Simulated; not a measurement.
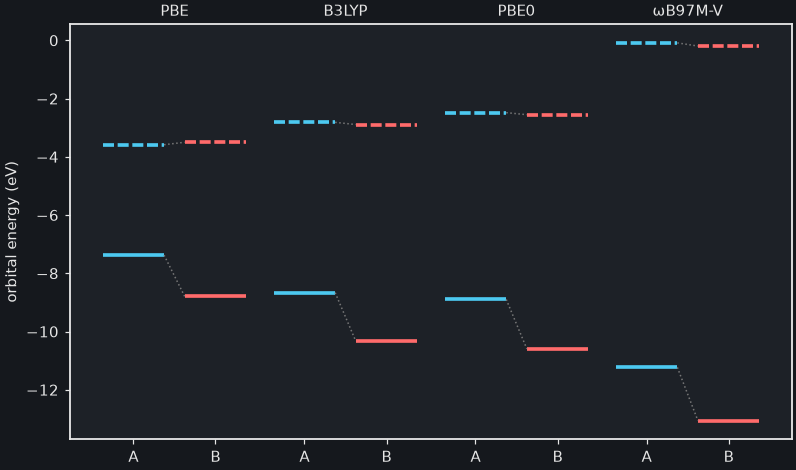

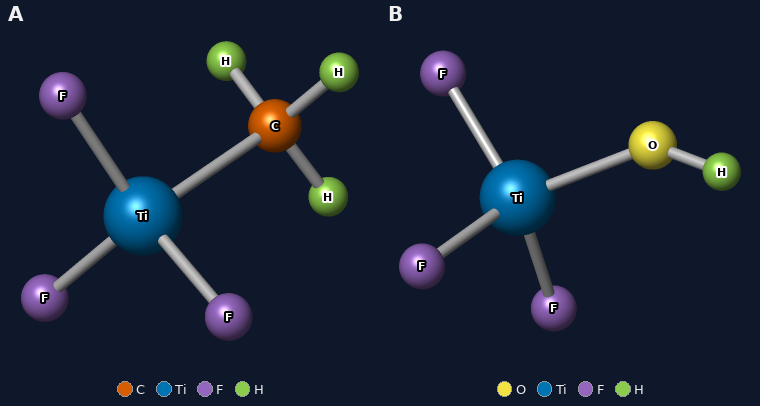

One change: A, CH₃F₃Ti (SMILES [CH3][Ti]([F])([F])[F]), becomes B, TiHOF₃ (SMILES [OH][Ti]([F])([F])[F]). CH₃ on Ti is replaced by OH. HOMO (solid) and LUMO (dashed) computed in def2-TZVPP at PBE0-D4/def2-TZVP geometries, both minima by their frequencies, gas phase.

What does the change do to HOMO and LUMO?

Answer. PBE: the HOMO falls by 1.41 eV, the LUMO rises by 0.09 eV, and the separation goes from 3.79 to 5.29 eV. B3LYP: the HOMO falls by 1.66 eV, the LUMO falls by 0.08 eV, and the separation goes from 5.85 to 7.43 eV. PBE0: the HOMO falls by 1.69 eV, the LUMO falls by 0.07 eV, and the separation goes from 6.41 to 8.04 eV. ωB97M-V: the HOMO falls by 1.83 eV, the LUMO falls by 0.11 eV, and the separation goes from 11.14 to 12.86 eV.

Do the functionals agree on the effect?

Answer. Not on every direction; the HOMO shift lies between −1.83 and −1.41 eV and the LUMO shift between −0.11 and 0.09 eV, while the separations themselves differ by up to 7.6 eV between functionals.
